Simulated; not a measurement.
## Single-point calculation of C3H3NO

The run: single-point calculation of C3H3NO, multiplicity 3. Method and program: revPBE/6-31G*, UKS.

The geometry is that of the parent species in another charge or spin state. The geometry comes from this level: PBE0-D4/def2-TZVP.

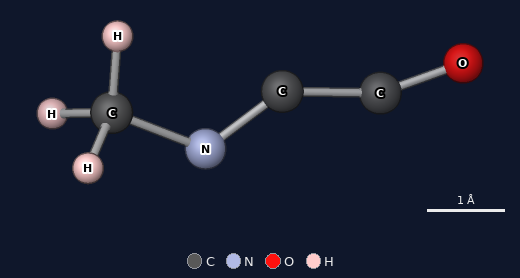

**Figure 1.** The input geometry (ball-and-stick view, seen at a tilt). Bond lengths as drawn: C–C 1.34 Å, C–H 1.09 Å, C–N 1.25 to 1.44 Å and C–O 1.16 Å.

### The input
```yaml
crystal:
  periodic: [false, false, false]
  atoms:
    - {symbol: C, position_ang: [-0.498600, -0.968500, 0.822100]}
    - {symbol: N, position_ang: [0.538000, -0.074100, 0.368500]}
    - {symbol: C, position_ang: [0.292400, 0.656100, -0.619000]}
    - {symbol: C, position_ang: [0.920700, 1.590300, -1.349700]}
    - {symbol: O, position_ang: [1.060500, 2.380000, -2.188700]}
    - {symbol: H, position_ang: [-0.702500, -0.741000, 1.872400]}
    - {symbol: H, position_ang: [-0.097100, -1.985900, 0.801000]}
    - {symbol: H, position_ang: [-1.421200, -0.914200, 0.237600]}
basis:
  gaussian:
    orbitals: 6-31G_st_-spherical.json
magnetization:
  spin_polarized: true
  initial_magnetization: 2
hamiltonian:
  xc: {name: revPBE}
accuracy: high
output: {orbitals: {seedname: orbitals}}
```

Launch command:
```bash
dft run job.yaml --threads 1 --pin off --max-ram 2610MiB --events-out events.jsonl --progress --plain --runs-dir runs
```

### What the program printed
```
Functional definition: revPBE
  name "revPBE"
  parameter kappa = 1.245
  parameter beta = 0.06672455060314922
  exchange = pbe_x(kappa = kappa, mu = beta*pi^2/3)
  correlation = pbe_c(beta = beta)
1732 factors; integrals over basis functions are off by at most 6.8e-9 eV
mean field evaluation 1: about -6685.3829 eV, gradient 3.7e1 eV
mean field evaluation 2: about -6664.6273 eV, gradient 7.5e1 eV
mean field evaluation 4: about -6691.0688 eV, gradient 1.0e1 eV
mean field evaluation 8: about -6691.4859 eV, gradient 3.5e-1 eV
mean field evaluation 16: about -6691.4798 eV, gradient 5.2e-5 eV
mean field -6691.47980571 eV, -245.9073472120 hartree, gradient 9.3e-8 eV, S^2 2.004042; 0 other end points of the search recorded, 0 dependent functions left out
reference -6691.47980820 eV, -245.9073473036 hartree; 19, 17 occupied and 57, 59 virtual orbitals, 1732 factors
Total energy: -6691.47980820 eV, -245.9073473036 hartree
```

### Results in brief

- outcome: converged
- total energy: −245.907347 hartree
- basis functions: 76
- ⟨S²⟩: 2.004
- SCF solution under orbital rotations: stable
- HOMO (either spin): −3.78 eV
- LUMO (either spin): −4.21 eV
- hardware: 1 thread of Arm Neoverse V2, 112 GiB of memory available, shared host
- wall time: 7.2 s
- peak memory: 0.24 GiB
